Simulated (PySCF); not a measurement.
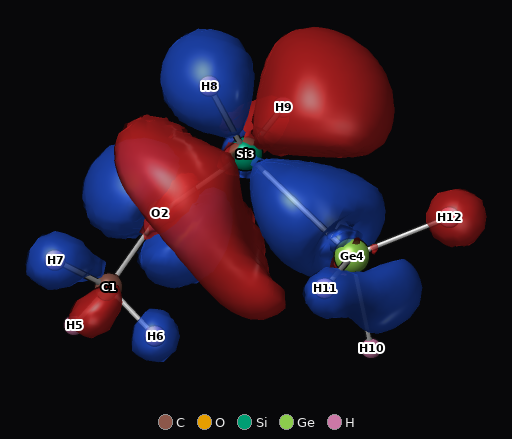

Figure 1: CH$_{8}$GeOSi, SMILES `CO[SiH2][GeH3]`. Unrelaxed difference density of S₁ less the ground state (TDA singlet states), ±0.015 e/Å³; red: gain, blue: loss.

PySCF calculation, M06-2X/6-311G**, gas phase; geometry: GFN2-xTB. No frequency check shows the geometry to be a minimum. GFN2-xTB bond lengths at metals and heavier atoms can be off by up to 0.1 Å and shapes distorted, which carries into these values. Without diffuse functions Rydberg states are missing, so the states' numbers hold for this basis only.

The calculation's input:

```python
import numpy as np
from pyscf import gto, scf, dft, tdscf
from pyscf.scf import atom_ks, atom_hf
from scipy.linalg import block_diag

def solve(mol, dm0=None, hcore=None):
    mf = (dft.UKS if mol.spin else dft.RKS)(mol, xc='m062x')
    mf.grids.level = 3
    mf = mf.density_fit(auxbasis='def2-universal-jkfit')
    mf.conv_tol, mf.max_cycle = 1e-8, 80
    if hcore is not None:
        mf.get_hcore = lambda *args: hcore
    mf.kernel(dm0)
    if not mf.converged:
        mf = mf.newton().run(mf.mo_coeff, mf.mo_occ, max_cycle=30)
    assert mf.converged, 'SCF not converged'
    return mf

mol = gto.M(atom='''
C     -2.24546    -1.14657     0.11412
O     -1.94938     0.14401    -0.31516
Si    -0.67251     1.05564     0.08590
Ge     1.29760    -0.20559    -0.01351
H     -2.97177    -1.57922    -0.57519
H     -1.34579    -1.77297     0.12582
H     -2.67328    -1.12880     1.11990
H     -0.81657     1.60181     1.44266
H     -0.78577     2.08574    -0.93446
H      1.39221    -1.20862    -1.13111
H      1.60117    -1.05603     1.19202
H      2.55962     0.58514    -0.17345
''', basis='6-311g**', charge=0, spin=0, verbose=4)
mf = solve(mol)
td = mf.TDA()
td.nstates, td.singlet, td.conv_tol = 4, True, 1e-5
td.kernel()
td.analyze()
x, y = np.array([p[0] for p in td.xy]), np.array([p[1] + 0 * p[0] for p in td.xy])
f, mu = td.oscillator_strength(), td.transition_dipole()
nto = [td.get_nto(state=i + 1, verbose=4) for i in range(len(td.e))]
# spherically averaged free atoms, for the promolecule
atm = atom_ks.get_atm_nrks(mol, xc='m062x')
pro = block_diag(*[(atm[a[0]][2] * atm[a[0]][3]) @ atm[a[0]][2].T for a in mol._atom])
np.savez('result.npz', e=td.e, f=f, ok=td.converged, w=[n[0] for n in nto], nto=[n[1] for n in nto], x=x, y=y, c=mf.mo_coeff, occ=mf.mo_occ, eps=mf.mo_energy, pro=pro, mu=mu)
```

Launched as:

```sh
OMP_NUM_THREADS=1 python input.py
```

The run took 4.7 min on 1 thread of AMD EPYC 9R45 96-Core Processor (Zen 5), with other jobs on the host, peak memory 1 GiB.

### How does the charge move on excitation?

0.68 e is displaced in all, of which about 0.3 e passes between atoms: O2 (0.19 e) and Ge4 (0.05 e) lose electrons and Si3 (0.19 e) and H9 (0.05 e) gain them. The state: 6.40 eV (194 nm), f = 0.017; the leading pair carries 98 %; hole on O2 (27 %), Ge4 (24 %) and Si3 (22 %), electron on Si3 (41 %), Ge4 (19 %) and O2 (8 %); their centroids lie 0.5 Å apart.
